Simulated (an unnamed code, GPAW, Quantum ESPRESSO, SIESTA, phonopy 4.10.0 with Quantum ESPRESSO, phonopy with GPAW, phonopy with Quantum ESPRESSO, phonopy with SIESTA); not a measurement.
# Li3TeI (Pm-3m): modes at Γ in several programs

Is this structure of Li3TeI (Pm-3m) stable at the zone centre, and do the programs agree?

Program: Quantum ESPRESSO 7.5. Level of theory: DFT LDA, scalar-relativistic, plane waves, JTH PAW pseudopotentials (first level). Results are calculated unless marked as measured.

The structure was built from a prototype and need not be the compound's stable phase.

**1. The structure**

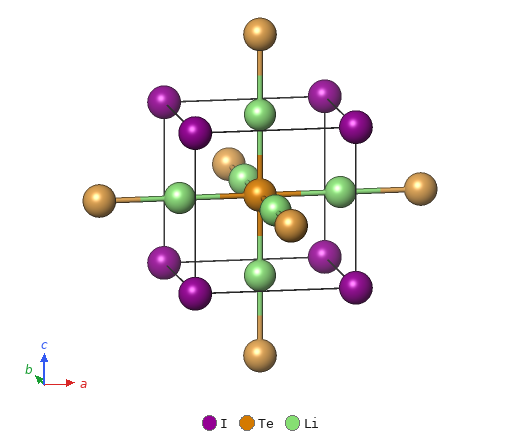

The cell as given, slightly off an axis (iodine purple, tellurium orange, lithium green). Some periodic images of atoms are drawn too.

Coordinates:

```cif
data_structure
_symmetry_space_group_name_H-M 'P 1'
_symmetry_Int_Tables_number 1
_cell_length_a 5.6430
_cell_length_b 5.6430
_cell_length_c 5.6430
_cell_angle_alpha 90.000
_cell_angle_beta 90.000
_cell_angle_gamma 90.000
_cell_volume 179.69
loop_
_atom_site_label
_atom_site_type_symbol
_atom_site_fract_x
_atom_site_fract_y
_atom_site_fract_z
_atom_site_occupancy
I1 I 0.00000 0.00000 0.00000 1
Te2 Te 0.50000 0.50000 0.50000 1
Li3 Li 0.50000 0.50000 0.00000 1
Li4 Li 0.50000 0.00000 0.50000 1
Li5 Li 0.00000 0.50000 0.50000 1
```

**2. A probe with smearing**

A cheap run with smearing and empty bands tells whether the crystal has a gap, which sets the smearing width and the k meshes later on.

This step: DFT PBEsol, scalar-relativistic, plane waves, PAW; PAW set soft_1 (unnamed code).

input.yaml

```yaml
crystal:
  lattice:
    - [5.643, 0.0, 0.0]
    - [0.0, 5.643, 0.0]
    - [0.0, 0.0, 5.643]
  atoms:
    - { symbol: I, position: [0.0, 0.0, 0.0] }
    - { symbol: Te, position: [0.5, 0.5, 0.5] }
    - { symbol: Li, position: [0.5, 0.5, 0.0] }
    - { symbol: Li, position: [0.5, 0.0, 0.5] }
    - { symbol: Li, position: [0.0, 0.5, 0.5] }
kpoints:
  mp_grid: { grid: [4, 4, 4] }
hamiltonian:
  xc: pbesol
  pseudopotentials: { kind: paw, paw: { folder: soft_1 }, xc_functional: pbe }
scf:
  occupations: { method: gaussian, width: 0.1 }
output:
  forces: true
  stress: true
  eigenvalues: true
```

Command:

```sh
$ dft run input.yaml --threads 2 --pin off --max-ram 5120MiB --backend cpu --events-out ev --progress --plain --runs-dir out
```

Numbers of over 12 decimals in the logs are rounded to 6 here.

What it wrote:

```text
Engine: dft, aarch64-unknown-linux-gnu
Pseudopotentials: kind: paw
Pseudopotential: I, paw, valence charge 17, recommended cutoff 420 eV (normal), soft_1/I.paw
Pseudopotential: Te, paw, valence charge 16, recommended cutoff 420 eV (normal), soft_1/Te.paw
Pseudopotential: Li, paw, valence charge 3, recommended cutoff 420 eV (normal), soft_1/Li.paw
Functional definition: PBEsol
  exchange = pbesol_x
  correlation = pbesol_c
Crystal: 5 atoms, lattice volume = 179.693 Å³
Basis set: ecut = 420 eV, 3431 PW (Γ), exchange–correlation on 80×80×80 points (8 copies of the dense FFT grid, shifted against one another)
Bands: 26, of which v1, the nominal top of the filled ones, is band 21 counted from 1 (20 counted from 0)
Symmetry: 48 space group operations
Space group: Pm-3m (ITA 221), of the structure as read, at distance tolerance 5.6e-5 Å
k-points: 10 of 64
[...]
Σ components = -14947.182543   (vs F -14947.182543, Δ=0.00e0)
--- Forces (eV/Å), atoms counted from 1 ---
  atom   1  I     -0.00000000     0.00000000     0.00000000
  atom   2  Te     0.00000000     0.00000000    -0.00000000
  atom   3  Li     0.00000000    -0.00000000    -0.00000000
  atom   4  Li     0.00000000    -0.00000000     0.00000000
  atom   5  Li     0.00000000     0.00000000    -0.00000000
  max |Σ_I F_I| component: 3.94e-29 eV/Å
--- Stress (GPa, compression-positive) ---
       -2.826203       0.000000       0.000000
        0.000000      -2.826203       0.000000
        0.000000       0.000000      -2.826203
  P = ⅓ Tr σ = -2.8262 GPa (-28.262 kbar)
--- Band table (eV; the first three rows and the last of 10) ---
  k-point 0: bands = [... 17 lower, -0.2462, 0.8230, 0.8230, 0.8230, 3.4909, 5.0909, 5.0909, 7.9558]
  k-point 1: bands = [... 17 lower, -0.1013, 0.4109, 0.6776, 0.6776, 4.2907, 5.3041, 5.6109, 6.8991]
  k-point 2: bands = [... 17 lower, 0.1765, 0.1765, 0.3963, 0.3963, 5.5958, 5.7290, 5.8120, 6.1298]
  k-point 9: bands = [... 17 lower, -0.0202, 0.0867, 0.0867, 0.0867, 5.6796, 5.6796, 5.6796, 7.3116]
[key lines of the parts left out:]
SCF converged after 8 iterations
Free energy (F): -14947.182543 eV
Fermi energy:    2.223762 eV
```

Elapsed: 1.4 s, on 2 threads of Arm Neoverse V2, shared host; peak memory 0.41 GiB.

Numbers from this step:

| Property | Result |
| --- | --- |
| pressure | -2.826 GPa |
| gap on the k-mesh | 2.541 eV |
| volume per atom | 35.94 Å³ |

A gap of 2.5 eV opens on this mesh, so the crystal is taken as an insulator; the start stands at -2.8 GPa.

**3. Relaxing the cell, Quantum ESPRESSO LDA**

A level has its own equilibrium cell, which is sought here; levels that aren't relaxed below take the first one's cell. Plane waves with JTH PAW potentials: the basis doesn't move with the atoms and converges with the cutoff.

This step: DFT LDA, scalar-relativistic, plane waves, JTH PAW pseudopotentials (Quantum ESPRESSO 7.5).

relax.py

```python
import os
import numpy as np
from ase.io import read, write
from ase.calculators.espresso import Espresso, EspressoProfile
from ase.constraints import FixSymmetry
from ase.optimize import BFGS
from ase.filters import FrechetCellFilter

def calculator(label):
    return Espresso(profile=EspressoProfile(command='mpirun -n 2 pw.x -nk 2', pseudo_dir=os.path.abspath('pseudo')), directory=label,
                    pseudopotentials={'I': 'I.upf', 'Te': 'Te.upf', 'Li': 'Li.upf'}, kpts=(4, 4, 4),
                    input_data=dict(ecutwfc=68.0, ecutrho=340.0, occupations='smearing', smearing='gaussian', degauss=0.002, conv_thr=1e-10,
                                    mixing_beta=0.7, electron_maxstep=200, tprnfor=True, tstress=True))

atoms = read('POSCAR')
atoms.set_constraint(FixSymmetry(atoms, symprec=1e-3))
atoms.calc = calculator('relax')
opt = BFGS(FrechetCellFilter(atoms), trajectory='relax.traj')
if not opt.run(fmax=0.002, steps=80):
    raise RuntimeError('relaxation not converged')
print('cell', atoms.cell.cellpar().round(4), 'volume per atom', round(atoms.get_volume() / len(atoms), 4))
```

POSCAR

```
I  Te Li
 1.0000000000000000
     5.6429999999999998    0.0000000000000000    0.0000000000000000
     0.0000000000000000    5.6429999999999998    0.0000000000000000
     0.0000000000000000    0.0000000000000000    5.6429999999999998
 I   Te  Li 
   1   1   3
Direct
  0.0000000000000000  0.0000000000000000  0.0000000000000000
  0.5000000000000000  0.5000000000000000  0.5000000000000000
  0.5000000000000000  0.5000000000000000  0.0000000000000000
  0.5000000000000000  0.0000000000000000  0.5000000000000000
  0.0000000000000000  0.5000000000000000  0.5000000000000000
```

Command:

```sh
$ python relax.py
```

What it wrote:

```text
[clock times left out]
Step          Energy          fmax
BFGS:    0   -10384.953975        0.751413
BFGS:    1   -10384.977975        0.739474
BFGS:    2   -10385.346853        0.478014
BFGS:    3   -10385.534449        0.132302
BFGS:    4   -10385.546869        0.026160
BFGS:    5   -10385.547353        0.001117
cell [ 5.132  5.132  5.132 90.    90.    90.   ] volume per atom 27.0321
```

Relaxation path:

```csv
step,energy less that of the first step (eV),volume (Å³)
1,0.0000,179.69
2,-0.0240,178.54
3,-0.3929,158.35
4,-0.5805,140.44
5,-0.5929,134.14
6,-0.5934,135.16
```

```csv
"conventional cell, symmetrised",before,after,change
a (Å),5.643,5.132,-9.1 %
b (Å),5.643,5.132,-9.1 %
c (Å),5.643,5.132,-9.1 %
volume (Å³/atom),35.94,27.03,-24.8 %
```

The relaxed structure:

```
CELL_PARAMETERS angstrom
5.13196 0.00000 0.00000
0.00000 5.13196 0.00000
0.00000 0.00000 5.13196
ATOMIC_POSITIONS crystal
I 0.00000 0.00000 0.00000
Te 0.50000 0.50000 0.50000
Li 0.50000 0.50000 0.00000
Li 0.50000 0.00000 0.50000
Li 0.00000 0.50000 0.50000
```

Numbers from this step:

```yaml
volume_per_atom: 27.03 Å³
```

The cutoff is raised for this step, since the stress converges more slowly than the forces and a low one would shrink the cell.

**4. Displaced cells, Quantum ESPRESSO LDA (own cell)**

At the zone centre all cells move alike, so single atoms of the unit cell are moved, by 0.01 Å along the few directions that symmetry leaves unlike.

forces.py

```python
import os
import numpy as np
from ase.io import read, write
from ase.calculators.espresso import Espresso, EspressoProfile
from glob import glob

def calculator(label):
    return Espresso(profile=EspressoProfile(command='mpirun -n 2 pw.x -nk 2', pseudo_dir=os.path.abspath('pseudo')), directory=label,
                    pseudopotentials={'I': 'I.upf', 'Te': 'Te.upf', 'Li': 'Li.upf'}, kpts=(4, 4, 4),
                    input_data=dict(ecutwfc=50.0, ecutrho=250.0, occupations='smearing', smearing='gaussian', degauss=0.002, conv_thr=1e-10,
                                    mixing_beta=0.7, electron_maxstep=200, tprnfor=True, tstress=False))

forces = []
for name in sorted(glob('POSCAR-*')):
    atoms = read(name, format='vasp')
    atoms.calc = calculator(name.replace('POSCAR', 'disp'))
    forces.append(atoms.get_forces())
    print(name, 'energy', round(atoms.get_potential_energy(), 6), 'eV  largest force', round(float(abs(forces[-1]).max()), 5), 'eV/A', flush=True)
np.save('forces.npy', np.array(forces))
```

POSCAR

```
I  Te Li
 1.0000000000000000
     5.1319629000000013    0.0000000000000000    0.0000000000000000
     0.0000000000000000    5.1319629000000013    0.0000000000000000
     0.0000000000000000    0.0000000000000000    5.1319629000000013
 I   Te  Li 
   1   1   3
Direct
  0.0000000000000000  0.0000000000000000  0.0000000000000000
  0.5000000000000000  0.5000000000000000  0.5000000000000000
  0.5000000000000000  0.5000000000000000  0.0000000000000000
  0.5000000000000000  0.0000000000000000  0.5000000000000000
  0.0000000000000000  0.5000000000000000  0.5000000000000000
```

displace.py

```python
import phonopy
from phonopy.interface.calculator import read_crystal_structure, write_supercells_with_displacements

cell, info = read_crystal_structure('POSCAR', interface_mode='vasp')
ph = phonopy.Phonopy(cell, supercell_matrix=[1, 1, 1], primitive_matrix='P')
ph.generate_displacements(distance=0.01)
write_supercells_with_displacements('vasp', ph.supercell, ph.supercells_with_displacements)
ph.save('phonopy_disp.yaml')
print(len(ph.supercells_with_displacements), 'displaced supercells of', len(ph.supercell), 'atoms')
```

Command:

```sh
$ python displace.py
$ python forces.py
```

What it wrote:

```text
POSCAR-001 energy -10385.534525 eV  largest force 0.00822 eV/A
POSCAR-002 energy -10385.534228 eV  largest force 0.06024 eV/A
POSCAR-003 energy -10385.534392 eV  largest force 0.04287 eV/A
```

The largest force components lie between 0.0082 and 0.060 eV/Å. The forces are taken at 50 Ry, well under the cutoff of the relaxation, so they carry a larger basis error.

**5. From forces to phonons, Quantum ESPRESSO LDA (own cell)**

Forces over shifts give the constants, symmetry fills in the rest, and the drift of the forces is removed so that the acoustic modes vanish at Γ.

phonons.py

```python
import numpy as np
import phonopy

ph = phonopy.load('phonopy_disp.yaml', produce_fc=False, is_nac=False)
f = np.load('forces.npy')
ph.forces = f - f.mean(axis=1, keepdims=True)
ph.produce_force_constants()
ph.symmetrize_force_constants()
ph.run_qpoints([[0, 0, 0]])
print('THz', np.round(ph.qpoints.frequencies[0], 3))
ph.set_irreps([0, 0, 0], degeneracy_tolerance=0.05)
ph.show_irreps()
```

Command:

```sh
$ python phonons.py
```

What it wrote:

```text
THz [-4.592 -4.592 -4.592 -4.588 -4.588 -4.588 -0.    -0.     0.     1.603
  1.603  1.603 14.969 14.969 14.969]

-------------------------------
  Irreducible representations
-------------------------------
q-point: [0. 0. 0.]
Point group: m-3m
Point group at q-point: m-3m

Original rotation matrices:

     1         2         3         4         5         6
 --------  --------  --------  --------  --------  --------
  1  0  0  -1  0  0   0 -1  0   0  1  0  -1  0  0   1  0  0
  0  1  0   0 -1  0   1  0  0  -1  0  0   0 -1  0   0  1  0
  0  0  1   0  0 -1   0  0  1   0  0 -1   0  0  1   0  0 -1

     7         8         9        10        11        12
 --------  --------  --------  --------  --------  --------
  0  1  0   0 -1  0   1  0  0  -1  0  0   0 -1  0   0  1  0
 -1  0  0   1  0  0   0 -1  0   0  1  0  -1  0  0   1  0  0
  0  0  1   0  0 -1   0  0 -1   0  0  1   0  0 -1   0  0  1

    13        14        15        16        17        18
 --------  --------  --------  --------  --------  --------
 -1  0  0   1  0  0   0  1  0   0 -1  0   0  0  1   0  0 -1
  0  1  0   0 -1  0   1  0  0  -1  0  0   1  0  0  -1  0  0
  0  0 -1   0  0  1   0  0 -1   0  0  1   0  1  0   0 -1  0

    19        20        21        22        23        24
 --------  --------  --------  --------  --------  --------
  0  0  1   0  0 -1   0  0  1   0  0 -1   0  0  1   0  0 -1
  0 -1  0   0  1  0  -1  0  0   1  0  0   0  1  0   0 -1  0
  1  0  0  -1  0  0   0 -1  0   0  1  0  -1  0  0   1  0  0

    25        26        27        28        29        30
 --------  --------  --------  --------  --------  --------
  0  0 -1   0  0  1   0  0 -1   0  0  1   0  0 -1   0  0  1
  1  0  0  -1  0  0   0 -1  0   0  1  0  -1  0  0   1  0  0
  0 -1  0   0  1  0  -1  0  0   1  0  0   0  1  0   0 -1  0

    31        32        33        34        35        36
 --------  --------  --------  --------  --------  --------
  0  0 -1   0  0  1   0  1  0   0 -1  0   1  0  0  -1  0  0
[...]
37        38        39        40        41        42
 --------  --------  --------  --------  --------  --------
[...]
43        44        45        46        47        48
 --------  --------  --------  --------  --------  --------
[...]
Transformation matrix:

 1.000  0.000  0.000
 0.000  1.000  0.000
 0.000  0.000  1.000

Rotation matrices after transformation matrix:

     E         i        C4        S4       C4^2       sgh
 --------  --------  --------  --------  --------  --------
[...]
C4        S4       C4^2       sgh       C2        sgd
 --------  --------  --------  --------  --------  --------
[...]
C4^2       sgh       C2        sgd       C3        S6
 --------  --------  --------  --------  --------  --------
[...]
C2        sgd       C3        S6        C4        S4
 --------  --------  --------  --------  --------  --------
[...]
C3        S6        C2        sgd       C3        S6
 --------  --------  --------  --------  --------  --------
[...]
C4        S4        C3        S6        C4        S4
 --------  --------  --------  --------  --------  --------
[...]
0  1  0   0 -1  0   0  0  1   0  0 -1   0  0  1   0  0 -1
  1  0  0  -1  0  0   1  0  0  -1  0  0   0 -1  0   0  1  0

    C3        S6        C2        sgd       C3        S6
 --------  --------  --------  --------  --------  --------
  0 -1  0   0  1  0  -1  0  0   1  0  0   0 -1  0   0  1  0
  0  0  1   0  0 -1   0  0  1   0  0 -1   0  0 -1   0  0  1
 -1  0  0   1  0  0   0  1  0   0 -1  0   1  0  0  -1  0  0

    C2        sgd       C3        S6        C4        S4
 --------  --------  --------  --------  --------  --------
 -1  0  0   1  0  0   0  1  0   0 -1  0   1  0  0  -1  0  0
  0  0 -1   0  0  1   0  0 -1   0  0  1   0  0 -1   0  0  1
  0 -1  0   0  1  0  -1  0  0   1  0  0   0  1  0   0 -1  0

Character table:

  1 (  -4.592): Not found. Try adjusting tolerance value in IRREPS.
    ( 6,   0.0) ( 6, 180.0) ( 0,   0.0) ( 0,   0.0) ( 2, 180.0) ( 2,   0.0)
    ( 0,   0.0) ( 0,   0.0) ( 2, 180.0) ( 2,   0.0) ( 0,   0.0) ( 0,   0.0)
    ( 2, 180.0) ( 2,   0.0) ( 0,   0.0) ( 0,   0.0) ( 0,   0.0) ( 0,   0.0)
    ( 0,   0.0) ( 0,   0.0) ( 0,   0.0) ( 0,   0.0) ( 0,   0.0) ( 0,   0.0)
    ( 0,   0.0) ( 0,   0.0) ( 0,   0.0) ( 0,   0.0) ( 0,   0.0) ( 0,   0.0)
    ( 0,   0.0) ( 0,   0.0) ( 0,   0.0) ( 0,   0.0) ( 0,   0.0) ( 0,   0.0)
    ( 0,   0.0) ( 0,   0.0) ( 0,   0.0) ( 0,   0.0) ( 0,   0.0) ( 0,   0.0)
    ( 0,   0.0) ( 0,   0.0) ( 0,   0.0) ( 0,   0.0) ( 0,   0.0) ( 0,   0.0)

  7 (  -0.000): T1u
    ( 3,   0.0) ( 3, 180.0) ( 1,   0.0) ( 1, 180.0) ( 1, 180.0) ( 1,   0.0)
    ( 1,   0.0) ( 1, 180.0) ( 1, 180.0) ( 1,   0.0) ( 1, 180.0) ( 1,   0.0)
    ( 1, 180.0) ( 1,   0.0) ( 1, 180.0) ( 1,   0.0) ( 0,   0.0) ( 0,   0.0)
    ( 1, 180.0) ( 1,   0.0) ( 0,   0.0) ( 0,   0.0) ( 1,   0.0) ( 1, 180.0)
    ( 0,   0.0) ( 0,   0.0) ( 1, 180.0) ( 1,   0.0) ( 0,   0.0) ( 0,   0.0)
    ( 1,   0.0) ( 1, 180.0) ( 0,   0.0) ( 0,   0.0) ( 1,   0.0) ( 1, 180.0)
    ( 0,   0.0) ( 0,   0.0) ( 1, 180.0) ( 1,   0.0) ( 0,   0.0) ( 0,   0.0)
    ( 1, 180.0) ( 1,   0.0) ( 0,   0.0) ( 0,   0.0) ( 1,   0.0) ( 1, 180.0)

 10 (   1.603): T1u
[...]
13 (  14.969): T1u
    ( 3,   0.0) ( 3, 180.0) ( 1,   0.0) ( 1, 180.0) ( 1, 180.0) ( 1,   0.0)
    ( 1,   0.0) ( 1, 180.0) ( 1, 180.0) ( 1,   0.0) ( 1, 180.0) ( 1,   0.0)
    ( 1, 180.0) ( 1,   0.0) ( 1, 180.0) ( 1,   0.0) ( 0,   0.0) ( 0,   0.0)
    ( 1, 180.0) ( 1,   0.0) ( 0,   0.0) ( 0,   0.0) ( 1,   0.0) ( 1, 180.0)
    ( 0,   0.0) ( 0,   0.0) ( 1, 180.0) ( 1,   0.0) ( 0,   0.0) ( 0,   0.0)
    ( 1,   0.0) ( 1, 180.0) ( 0,   0.0) ( 0,   0.0) ( 1,   0.0) ( 1, 180.0)
    ( 0,   0.0) ( 0,   0.0) ( 1, 180.0) ( 1,   0.0) ( 0,   0.0) ( 0,   0.0)
    ( 1, 180.0) ( 1,   0.0) ( 0,   0.0) ( 0,   0.0) ( 1,   0.0) ( 1, 180.0)
```

Numbers from this step:

```yaml
highest_optical_zone_centre_mode_no_lo_to_term: 499.3 cm⁻¹
lowest_optical_zone_centre_mode: -153.2 cm⁻¹
```

No LO-TO term; unit eigenvectors of the mass-weighted matrix. Modes at Γ, with each element's share of the kinetic energy (negative means imaginary):

```csv
mode,frequency (cm⁻¹),I %,Te %,Li %
1,-153.2,0,0,100
2,-153.2,0,0,100
3,-153.2,0,0,100
4,-153.0,5,1,94
5,-153.0,5,1,94
6,-153.0,5,1,94
7,0.0,46,46,8
8,0.0,46,46,8
9,0.0,46,46,8
10,53.5,49,48,3
11,53.5,49,48,3
12,53.5,49,48,3
13,499.3,0,5,95
14,499.3,0,5,95
15,499.3,0,5,95
```

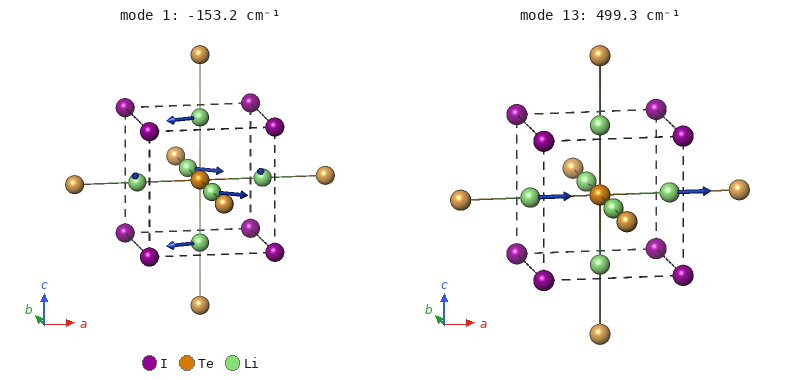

Displacement patterns of modes 1 and 13 at Γ; arrows are exaggerated. Some periodic images of atoms are drawn too.

The lowest optical mode at Γ is imaginary, 153i cm⁻¹.

**6. Relaxing the cell, GPAW LDA**

A level has its own equilibrium cell, which is sought here; levels that aren't relaxed below take the first one's cell. Plane waves don't move with the atoms and converge with the cutoff; the PAW setups add fixed atomic parts.

This step: DFT LDA, scalar-relativistic, plane waves, GPAW PAW setups (GPAW 26.7.0).

relax.py

```python
import os
import numpy as np
from ase.io import read, write
from gpaw import GPAW, PW, FermiDirac
from ase.constraints import FixSymmetry
from ase.optimize import BFGS
from ase.filters import FrechetCellFilter

def calculator(label):
    return GPAW(mode=PW(850), xc='LDA', kpts={'size': (4, 4, 4), 'gamma': True}, occupations=FermiDirac(0.01),
                convergence={'forces': 1e-4, 'density': 1e-7}, maxiter=200, txt=label + '.txt')

atoms = read('POSCAR')
atoms.set_constraint(FixSymmetry(atoms, symprec=1e-3))
atoms.calc = calculator('relax')
opt = BFGS(FrechetCellFilter(atoms), trajectory='relax.traj')
if not opt.run(fmax=0.002, steps=80):
    raise RuntimeError('relaxation not converged')
print('cell', atoms.cell.cellpar().round(4), 'volume per atom', round(atoms.get_volume() / len(atoms), 4))
```

POSCAR is that of step 4.

Command:

```sh
$ mpirun -n 2 gpaw python relax.py
```

What it wrote:

```text
[clock times left out]
Step          Energy          fmax
BFGS:    0      -16.659037        0.020578
BFGS:    1      -16.659055        0.019935
BFGS:    2      -16.659330        0.000144
cell [ 5.1416  5.1416  5.1416 90.     90.     90.    ] volume per atom 27.185
cell [ 5.1416  5.1416  5.1416 90.     90.     90.    ] volume per atom 27.185
```

The steps of the relaxation:

```csv
step,energy less that of the first step (eV),volume (Å³)
1,0.0000,135.16
2,0.0000,135.18
3,-0.0003,135.92
```

```csv
"conventional cell, symmetrised",before,after,change
a (Å),5.132,5.142,+0.2 %
b (Å),5.132,5.142,+0.2 %
c (Å),5.132,5.142,+0.2 %
volume (Å³/atom),27.03,27.18,+0.6 %
```

The relaxed structure:

```
CELL_PARAMETERS angstrom
5.14162 0.00000 0.00000
0.00000 5.14162 0.00000
0.00000 0.00000 5.14162
ATOMIC_POSITIONS crystal
I 0.00000 0.00000 0.00000
Te 0.50000 0.50000 0.50000
Li 0.50000 0.50000 0.00000
Li 0.50000 0.00000 0.50000
Li 0.00000 0.50000 0.50000
```

Worked out from the results:

```yaml
volume_per_atom: 27.18 Å³
```

Its volume is 0.6 % above that of the first level. The cutoff is raised for this step, since the stress converges more slowly than the forces and a low one would shrink the cell.

(Continued in part 2 of 3.)

[Host names and launcher messages were left out of these logs when they were recorded.]

[Logs are printed without paths, hosts, clocks, repeated set-up lines and the standing remarks that a program may print on its own settings, such as how far it seeks lower states.]

[Hosts, paths, dates, database ids (printed as entryN), source tags and the programs' standing remarks are cut or masked in the printed files.]
